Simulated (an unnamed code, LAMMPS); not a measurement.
# A ladder of settings on amorphous polyacrylonitrile (as short chains C35N11H39) at 300 K (170 atoms), part 2 of 3

One fixed geometry of amorphous polyacrylonitrile (as short chains C35N11H39) at 300 K (170 atoms) is solved on a ladder of settings. A setting counts as converged where the r.m.s. difference of forces stays under 1 % of the r.m.s. force.

unnamed code; Kohn-Sham DFT, PBE+D3(BJ), PAW (set soft_2), plane waves.

The cell: 70 C, 22 N and 78 H. The network of contacts between molecules at the start is that of the classical potential that made the cell. The density was typed from a rule of thumb and may lie off the real one at this temperature. Sampling is at Γ alone, for a cell whose shortest periodic width is 12 Å.

So far. Step 4 (Support functions high): Forces differ from the reference by 6.5 meV/Å r.m.s., 0.68 % of their size, within a tolerance of 1 %; the energy by -3.8 meV/atom and the pressure by -0.034 GPa. It took 2.2 min and 19 cycles; the reference's time can't be set against it, since the two runs asked for unlike analyses.

## (5) Functional RPBE+D3(BJ)

This functional strengthens the gradient correction of exchange, which tends to weaken binding against PBE. Besides, the parameters of the dispersion term change with the functional.

This step: Kohn-Sham DFT, RPBE+D3(BJ), PAW (set soft_2), plane waves (unnamed code).

input.yaml

```yaml
crystal:
  lattice:
    - [12.03282, 0.0, 0.0]
    - [0.0, 12.03282, 0.0]
    - [0.0, 0.0, 12.03282]
  atoms:
    [... the 170 atom lines of step 3 ...]
kpoints:
  mp_grid: { grid: [1, 1, 1] }
hamiltonian:
  xc: rpbe
  dispersion: d3bj
scf:
  occupations: { method: fixed }
output:
  forces: true
  stress: true
  populations: true
  dos:
    method: { smearing: { sigma: 0.08 } }
    de: 0.1
    projected: { site_lists: { C: [C], H: [H], "N": ["N"] } }
  eigenvalues: true
```

Launch:

```bash
$ dft run input.yaml --threads 8 --pin off --max-ram 15872MiB --backend cpu --events-out ev --progress --plain --runs-dir out
```

Numbers of over 12 decimals in the logs are rounded to 6 here.

The log of the run:

```text
[...]
Crystal: 170 atoms, lattice volume = 1742.217 Å³
Basis set: ecut = 420 eV, 34049 PW (Γ), exchange–correlation on 162×162×162 points (8 copies of the dense FFT grid, shifted against one another)
Bands: 404, of which v1, the nominal top of the filled ones, is band 234 counted from 1 (233 counted from 0)
Symmetry: 1 space group operations
[...]
k-points: 1
[...]
SCF iter   1: F=—  HF=-27408.325756 eV  |F-HF|=—  |Δ(HF+E_count)|=         —  Δρ=6.94e-3  dr2=1.35e0  ethr=1.77e-3  ⟨swp⟩=5.0  Hψ=1405  notcnv=0  defer=166
[...]
SCF iter  10: F=—  HF=-27408.115375 eV  |F-HF|=—  |Δ(HF+E_count)|=   1.45e-7  Δρ=2.66e-6  dr2=1.33e-7  ethr=4.28e-10  ⟨swp⟩=2.0  Hψ=471  notcnv=0  defer=166
SCF iter  11: F=-27408.115375 eV  HF=-27408.115375 eV  |F-HF|=3.51e-8  |Δ(HF+E_count)|=  3.09e-10  Δρ=1.37e-6  dr2=3.99e-8  ethr=2.14e-11  ⟨swp⟩=17.0  Hψ=2770  notcnv=0
SCF 1 converged in 11 iterations: F = -27408.115375 eV  dr2 = 3.99e-8
[...]
SCF converged after 11 iterations
Free energy (F): -27408.115375 eV
[...]
Internal energy: -27408.115375 eV  (E = F + TS)
E sigma→0 (E₀):  -27408.115375 eV
Fermi energy:    -1.049937 eV
[...]
Σ components = -27408.115375   (vs F -27408.115375, Δ=0.00e0)
--- Forces (eV/Å), atoms counted from 1 ---
  atom   1  C      0.16931845    -0.03885455     1.79848541
  atom   2  C     -1.62918464    -0.18937117    -2.76548946
  atom   3  C      0.20847941    -0.04879732     0.47985207
  atom   4  C     -0.17379157    -0.46359033     1.47980397
[...]
atom 170  H     -0.49494066    -1.28006551    -0.33016184
  max |Σ_I F_I| component: 8.89e-5 eV/Å
--- Stress (GPa, compression-positive) ---
        2.096390       0.561332       0.751156
        0.561332       3.720753      -0.163367
        0.751156      -0.163368       2.003920
  P = ⅓ Tr σ = 2.6070 GPa (26.070 kbar)
--- Band table (eV) ---
[...]
--- Löwdin populations: 170 sites ---
  site symbol       q [e]
     0      C      4.4493
     1      C      4.2409
     2      C      4.1152
[...]
169      H      0.8185
  spilling = 0.012451 (of n_electrons = 468.000000)
```

The job ended after 9.4 s (8 threads of Intel Xeon Platinum 8488C (Sapphire Rapids), shared host; peak memory 2.3 GiB).

Forces differ from the reference by 97 meV/Å r.m.s., 10.0 % of their size; the gap by +0.10 eV.

## (6) Cutoff 600 eV

A higher cutoff tests whether the basis of the reference is converged. It goes from 420 to 600 eV.

This step: Kohn-Sham DFT, PBE+D3(BJ), PAW (set soft_2), plane waves (unnamed code).

input.yaml, the sections that differ from step 5:

```yaml
hamiltonian:
  xc: pbe
  dispersion: d3bj
output:
  forces: true
  stress: true
  populations: intrinsic
  dos:
    method: { smearing: { sigma: 0.1 } }
    de: 0.1
    projected: { site_lists: { C: [C], H: [H], "N": ["N"] } }
  eigenvalues: true
basis:
  ecutwfc: "600 eV"
# crystal, kpoints, scf: as in step 5
```

The log of the run:

```text
[...]
Crystal: 170 atoms, lattice volume = 1742.217 Å³
Basis set: ecut = 600 eV, 57873 PW (Γ), exchange–correlation on 200×200×200 points (8 copies of the dense FFT grid, shifted against one another)
Bands: 404, of which v1, the nominal top of the filled ones, is band 234 counted from 1 (233 counted from 0)
Symmetry: 1 space group operations
[...]
k-points: 1
[...]
SCF iter   1: F=—  HF=-27250.499132 eV  |F-HF|=—  |Δ(HF+E_count)|=         —  Δρ=5.41e-3  dr2=1.07e0  ethr=1.77e-3  ⟨swp⟩=5.0  Hψ=1404  notcnv=0  defer=166
[...]
SCF iter  10: F=—  HF=-27250.285341 eV  |F-HF|=—  |Δ(HF+E_count)|=   7.97e-8  Δρ=2.64e-6  dr2=1.45e-7  ethr=5.20e-10  ⟨swp⟩=2.0  Hψ=470  notcnv=0  defer=165
SCF iter  11: F=-27250.285341 eV  HF=-27250.285341 eV  |F-HF|=9.82e-9  |Δ(HF+E_count)|=   7.37e-8  Δρ=1.26e-6  dr2=3.56e-8  ethr=2.14e-11  ⟨swp⟩=18.0  Hψ=2742  notcnv=0
SCF 1 converged in 11 iterations: F = -27250.285341 eV  dr2 = 3.56e-8
[...]
SCF converged after 11 iterations
Free energy (F): -27250.285341 eV
[...]
Internal energy: -27250.285341 eV  (E = F + TS)
E sigma→0 (E₀):  -27250.285341 eV
Fermi energy:    -1.153967 eV
[...]
Σ components = -27250.285341   (vs F -27250.285341, Δ=0.00e0)
--- Forces (eV/Å), atoms counted from 1 ---
  atom   1  C      0.18841575     0.07225041     1.73337693
  atom   2  C     -1.58080783    -0.33096064    -2.65229081
  atom   3  C      0.05496013    -0.00047443     0.57044592
  atom   4  C     -0.24939440    -0.49612397     1.69656505
[...]
atom 170  H     -0.45754785    -1.32961784    -0.32891385
  max |Σ_I F_I| component: 4.23e-5 eV/Å
--- Stress (GPa, compression-positive) ---
        2.191457       0.637971       0.724375
        0.637970       3.753118      -0.129933
        0.724375      -0.129934       1.858770
  P = ⅓ Tr σ = 2.6011 GPa (26.011 kbar)
--- Band table (eV) ---
[...]
--- intrinsic populations: 170 sites ---
  site symbol       q [e]
     0      C      4.5255
     1      C      4.2975
     2      C      4.1695
[...]
169      H      0.8298
  spilling = 0.000000 (of n_electrons = 468.000000)
```

Run time: 15 s. Hardware: 8 threads; peak memory 3.7 GiB.

Forces differ from the reference by 5.3 meV/Å r.m.s., 0.55 % of their size, within a tolerance of 1 %; the energy by -3.2 meV/atom and the pressure by -0.023 GPa.

## (7) Functional HSE06+D3(BJ)

HSE06 mixes in a quarter of exact exchange at short range, which counters self-interaction, at a higher cost. Besides, the parameters of the dispersion term change with the functional.

This step: Kohn-Sham DFT, HSE06+D3(BJ), PAW (set soft_2), plane waves (unnamed code).

Edit input.yaml of step 6 so:

```diff
@@ -10,3 +10,3 @@
 hamiltonian:
-  xc: pbe
+  xc: hse06
   dispersion: d3bj
@@ -17,3 +17,3 @@
   stress: true
-  populations: intrinsic
+  populations: true
   dos:
@@ -23,3 +23 @@
   eigenvalues: true
-basis:
-  ecutwfc: "600 eV"
```

The log of the run:

```text
Warning: output.stress: scf.convergence.dr2_threshold = 1e-7 eV (the SCF's general default) is looser than the 1.6e-9 eV advised for a printed stress (1e-10 eV for each atom of the cell: 170, of which 16 are counted). What an SCF threshold leaves in a stress goes as its square root, and in the free energy as the threshold itself, and one threshold admits the most on a small cell: [...]
Warning: output.stress: scf.exx.energy_threshold = 1e-6 eV is looser than the 1.6e-7 eV advised for a stress under a hybrid functional (1e-8 eV for each atom of the cell: 170, of which 16 are counted). Every SCF of the exchange loop can meet its threshold on dr2 while the loop round them stops early: [...]
[...]
davidson cushion auto → on  (no smearing: the cushion is to keep the highest requested band from converging to the state above it; pin scf.eigensolver.cushion to override)
Crystal: 170 atoms, lattice volume = 1742.217 Å³
Basis set: ecut = 420 eV, 34049 PW (Γ), exchange–correlation on 162×162×162 points (8 copies of the dense FFT grid, shifted against one another)
Bands: 404, of which v1, the nominal top of the filled ones, is band 234 counted from 1 (233 counted from 0)
Symmetry: 1 space group operations
[...]
k-points: 1
[...]
SCF iter   1: F=—  HF=-27248.000017 eV  |F-HF|=—  |Δ(HF+E_count)|=         —  Δρ=5.33e-3  dr2=1.07e0  ethr=1.77e-3  ⟨swp⟩=10.0  Hψ=2193  notcnv=0
[...]
SCF iter   5: F=—  HF=-27247.794445 eV  |F-HF|=—  |Δ(HF+E_count)|=   5.94e-3  Δρ=4.90e-4  dr2=4.65e-3  ethr=1.99e-6  ⟨swp⟩=4.0  Hψ=1100  notcnv=0
SCF iter   6: F=-27247.794928 eV  HF=-27247.794705 eV  |F-HF|=2.22e-4  |Δ(HF+E_count)|=   2.60e-4  Δρ=1.65e-4  dr2=2.88e-4  ethr=9.94e-7  ⟨swp⟩=4.0  Hψ=1045  notcnv=0
SCF 1 stopped early in 6 iterations: F = -27247.794928 eV  dr2 = 2.88e-4
[...]
Exchange kernel: α = 0.2500, screened, ω = 0.2079 Å⁻¹, Wigner–Seitz truncation, v(0) = 980.1336 eV·Å³, q-mesh 1×1×1, nearest image of the exchange supercell L = 12.03 Å, pair-density grid 60×60×60, without the augmentation charges, whose exchange is taken in its separable form (sized by the pseudopotential files, [...]
Frozen-core exchange: fock
SCF iter   1: F=—  HF=-27247.890548 eV  |F-HF|=—  |Δ(HF+E_count)|=         —  Δρ=6.24e-3  dr2=4.10e-1  ethr=6.16e-7  ⟨swp⟩=10.0  Hψ=2535  notcnv=0
[...]
SCF iter   8: F=—  HF=-27247.860625 eV  |F-HF|=—  |Δ(HF+E_count)|=   1.10e-4  Δρ=4.12e-5  dr2=5.29e-5  ethr=1.16e-7  ⟨swp⟩=5.0  Hψ=1003  notcnv=0
SCF iter   9: F=-27247.860634 eV  HF=-27247.860677 eV  |F-HF|=4.31e-5  |Δ(HF+E_count)|=   5.21e-5  Δρ=4.54e-5  dr2=5.11e-5  ethr=5.75e-9  ⟨swp⟩=7.0  Hψ=1247  notcnv=0
SCF 2 stopped early in 9 iterations: F = -27247.860634 eV  dr2 = 5.11e-5
  Residual-converged pass: ⟨swp⟩=3.0  Hψ=904  notcnv=0  max |occ|·‖R‖ = 5.2e-6 eV (tolerance 6.7e-6 eV)  dr2=5.11e-5  dr2_onsite=1.04e-6  max |Δocc| = 0.0e0
[...]
hybrid outer 1: dexx = +1.278e-1 eV, tail = 1.45e-4 eV
[...]
Frozen-core exchange: fock
SCF iter   1: F=—  HF=-27247.860509 eV  |F-HF|=—  |Δ(HF+E_count)|=         —  Δρ=2.99e-5  dr2=1.99e-5  ethr=1.55e-7  ⟨swp⟩=6.0  Hψ=944  notcnv=0
[...]
SCF iter   5: F=—  HF=-27247.860507 eV  |F-HF|=—  |Δ(HF+E_count)|=   1.69e-8  Δρ=1.35e-6  dr2=2.10e-8  ethr=1.89e-11  ⟨swp⟩=10.0  Hψ=1146  notcnv=0
SCF iter   6: F=-27247.860507 eV  HF=-27247.860507 eV  |F-HF|=7.35e-10  |Δ(HF+E_count)|=   3.13e-9  Δρ=3.75e-7  dr2=1.45e-9  ethr=4.31e-12  ⟨swp⟩=11.0  Hψ=1067  notcnv=0
SCF 3 converged in 6 iterations: F = -27247.860507 eV  dr2 = 1.45e-9
[...]
hybrid outer 2: dexx = +2.646e-6 eV, tail = 5.73e-9 eV, Δε = 1.76e-3 eV (about 1.50e-5 eV left of the loop's levels), ΔF = 4.44e-3 eV/Å (tail 1.32e-4)
hybrid SCF converged: 2 outer / 15 inner (+6 warm-up), last move |dexx| = 2.65e-6 eV, tail = 5.73e-9 eV
[...]
Free energy (F): -27247.860507 eV
Frozen-core exchange: fock
[...]
Internal energy: -27247.860507 eV  (E = F + TS)
E sigma→0 (E₀):  -27247.860507 eV
Fermi energy:    -2.043149 eV
[...]
Σ components = -27247.860507   (vs F -27247.860507, Δ=3.64e-12)
--- Forces (eV/Å), atoms counted from 1 ---
  atom   1  C      0.17657946     0.05705452     1.85072940
  atom   2  C     -1.65609149    -0.31771508    -2.73680904
  atom   3  C      0.10787058     0.00225660     0.49769700
  atom   4  C     -0.86357674    -0.75053551     2.89508057
[...]
atom 170  H     -0.49343703    -1.12329344    -0.26361402
  max |Σ_I F_I| component: 1.71e-4 eV/Å
--- Stress (GPa, compression-positive) ---
       -0.211146       0.913235       0.607477
        0.913234       1.362611       0.048291
        0.607477       0.048291      -1.393142
  P = ⅓ Tr σ = -0.0806 GPa (-0.806 kbar)
--- Band table (eV) ---
[...]
--- Löwdin populations: 170 sites ---
  site symbol       q [e]
     0      C      4.4559
     1      C      4.2450
     2      C      4.1174
[...]
169      H      0.8187
  spilling = 0.012179 (of n_electrons = 468.000000)
```

Run time: 2.5 min. Hardware: 8 threads; peak memory 5.8 GiB.

The program notes that the exchange threshold is loose for the stress and the SCF threshold is loose for the stress.

Forces differ from the reference by 448 meV/Å r.m.s., 46 % of their size; the pressure by -2.7 GPa and the gap by +1.4 eV. It took 2.5 min and 21 cycles; the reference's time can't be set against it, since the two runs asked for unlike analyses.

The run gave:

```
free energy                                      : -27247.8605 eV
free energy per atom                             : -160.2815 eV/atom
SCF cycles                                       : 21
pressure                                         : -0.08056 GPa
r.m.s. force component                           : 1.078 eV/Å
longest force                                    : 5.359 eV/Å
Fermi energy                                     : -2.043 eV
gap (highest filled to lowest empty level) : 6.637 eV
spilling of the projection                       : 0.01218
```

Length of the force by element and coordination:

| element | coordination | atoms | mean length of the force (eV/Å) | spread | least | most |
| --- | --- | --- | --- | --- | --- | --- |
| C | all | 70 | 2.05 | 1.15 | 0.378 | 5.36 |
| C | 2 | 22 | 2.12 | 1.32 | 0.547 | 5.36 |
| C | 4 | 48 | 2.01 | 1.05 | 0.378 | 5.14 |
| H | all | 78 | 1.03 | 0.528 | 0.207 | 3.27 |
| N | all | 22 | 1.87 | 1.07 | 0.202 | 3.98 |

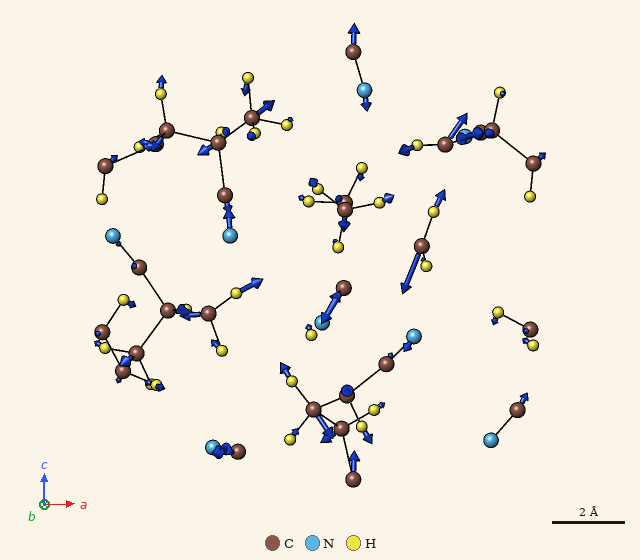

Forces as arrows; the longest in the cell is 5.36 eV/Å. Drawn is a slice 4 Å thick, seen along the normal of the ac plane. Bonds to atoms that aren't drawn are left out.

Löwdin charges by element and coordination (they lack the spilled electrons, 0.034 e an atom on average):

| element | coordination | atoms | mean charge (e) | spread | least | most |
| --- | --- | --- | --- | --- | --- | --- |
| C | all | 70 | -0.0808 | 0.205 | -0.456 | 0.236 |
| C | 2 | 22 | 0.201 | 0.0151 | 0.177 | 0.236 |
| C | 4 | 48 | -0.210 | 0.091 | -0.456 | -0.116 |
| H | all | 78 | 0.206 | 0.0215 | 0.151 | 0.258 |
| N | all | 22 | -0.213 | 0.0217 | -0.270 | -0.182 |

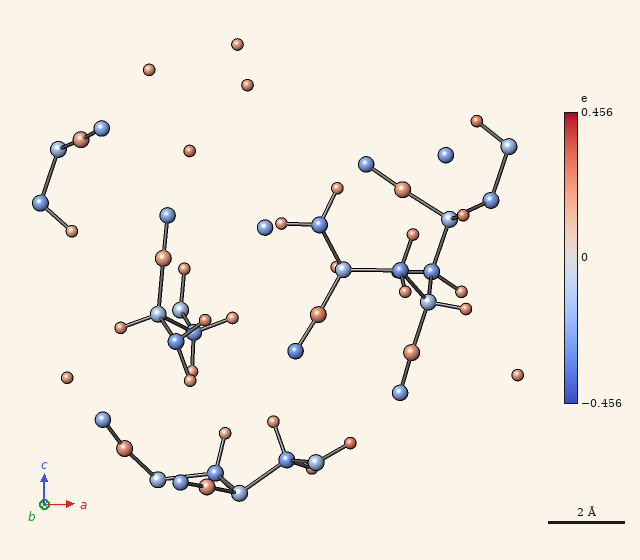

Atoms coloured by Löwdin charge. Drawn is a slice 4 Å thick, seen along the normal of the ac plane. Bonds to atoms that aren't drawn are left out.

Density of states as counts of states in windows of 1 eV (from the Fermi level), total and the larger projections:

| from (eV) | to (eV) | total | C p | N p | H s | C s |
| --- | --- | --- | --- | --- | --- | --- |
| -14 | -13 | 8.7 | 3.2 | 0.0 | 0.9 | 4.3 |
| -13 | -12 | 4.0 | 1.0 | 0.0 | 0.8 | 2.0 |
| -12 | -11 | 11.5 | 3.9 | 0.0 | 2.2 | 5.0 |
| -11 | -10 | 21.6 | 9.4 | 0.0 | 4.0 | 7.6 |
| -10 | -9 | 11.0 | 5.0 | 0.0 | 2.1 | 3.6 |
| -9 | -8 | 6.7 | 3.4 | 0.0 | 1.4 | 1.5 |
| -8 | -7 | 15.9 | 11.2 | 0.2 | 2.5 | 1.3 |
| -7 | -6 | 24.0 | 17.6 | 0.4 | 3.5 | 1.8 |
| -6 | -5 | 22.2 | 16.5 | 0.6 | 3.2 | 1.4 |
| -5 | -4 | 34.4 | 23.1 | 2.3 | 6.1 | 1.8 |
| -4 | -3 | 49.7 | 27.3 | 8.1 | 9.5 | 1.9 |
| -3 | -2 | 65.5 | 26.5 | 22.5 | 8.2 | 0.9 |
| -2 | -1 | 75.1 | 35.1 | 28.7 | 7.7 | 0.7 |
| -1 | 0 | 37.9 | 19.0 | 13.7 | 4.4 | 0.3 |
| 0 | 1 | 0.6 | 0.3 | 0.2 | 0.1 | 0.0 |
| 1 | 5 | 0.0 | 0.0 | 0.0 | 0.0 | 0.0 |

With fixed occupations the program's Fermi level is the highest filled level; weight inside the gap is the broadening of levels at its edges.

Between -19 and -14 eV lie 79 more states.

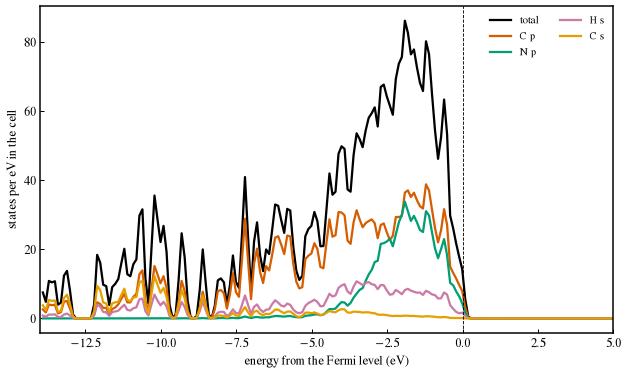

Total and projected density of states, with the broadening of the input.

The levels nearest the highest filled one (over half full), pooled over k-points and spins:

| level less the highest filled one (eV) | occupation |
| --- | --- |
| -0.490 | 2 |
| -0.361 | 2 |
| -0.311 | 2 |
| -0.225 | 2 |
| -0.121 | 2 |
| 0 | 2 |
| 6.64 | 0 |
| 6.97 | 0 |
| 7.11 | 0 |
| 7.17 | 0 |
| 7.18 | 0 |
| 7.24 | 0 |

## (8) What each setting buys

Differences are against the plane-wave reference (Kohn-Sham DFT, PBE+D3(BJ), PAW (set soft_2), plane waves), whose r.m.s. force component is 0.967 eV/Å. Energies are set beside the reference only for runs with its functional, potentials and electron count. The program adds a Pulay correction for the finite basis to its stress, so pressure follows the cutoff otherwise than in a code without one. Times are for 8 threads of Intel Xeon Platinum 8488C (Sapphire Rapids), shared host. The reference's time includes ELF and grids, which some other runs skip.

| run | Δ force, r.m.s. (meV/Å) | share of r.m.s. force (%) | Δ energy (meV/atom) | Δ pressure (GPa) | Δ gap (eV) | cycles | time | host memory (GiB) |
| --- | --- | --- | --- | --- | --- | --- | --- | --- |
| reference | - | - | - | - | - | 11 | 11 s | 2.3 |
| support functions high | 6.53 | 0.675 | -3.78 | -0.0343 | 0 | 19 | 2.2 min | 5.6 |
| functional RPBE+D3(BJ) | 96.6 | 9.99 | - | -0.0167 | 0.101 | 11 | 9.4 s | 2.3 |
| cutoff 600 eV | 5.34 | 0.553 | -3.18 | -0.0226 | 0 | 11 | 15 s | 3.7 |
| functional HSE06+D3(BJ) | 448 | 46.3 | - | -2.70 | 1.43 | 21 | 2.5 min | 5.8 |

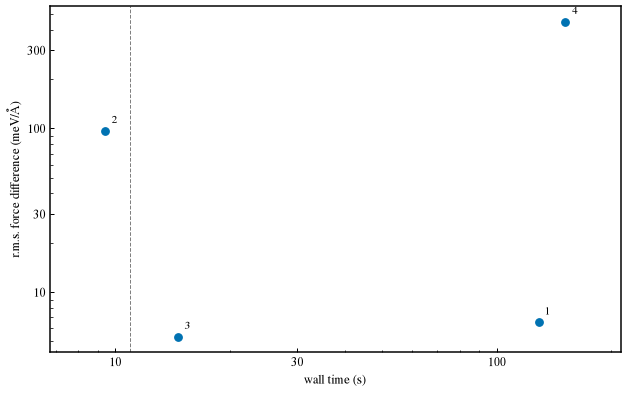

Force difference from the reference against wall time; the dashed line marks the reference's time. Points: 1 support functions high; 2 functional RPBE+D3(BJ); 3 cutoff 600 eV; 4 functional HSE06+D3(BJ).

[end of part 2 of 3]

[Logs are printed without paths, hosts, clocks, repeated set-up lines and the standing remarks that a program may print on its own settings, such as how far it seeks lower states.]

[Hosts, paths, dates, database ids (printed as entryN), source tags and the programs' standing remarks are cut or masked in the printed files.]
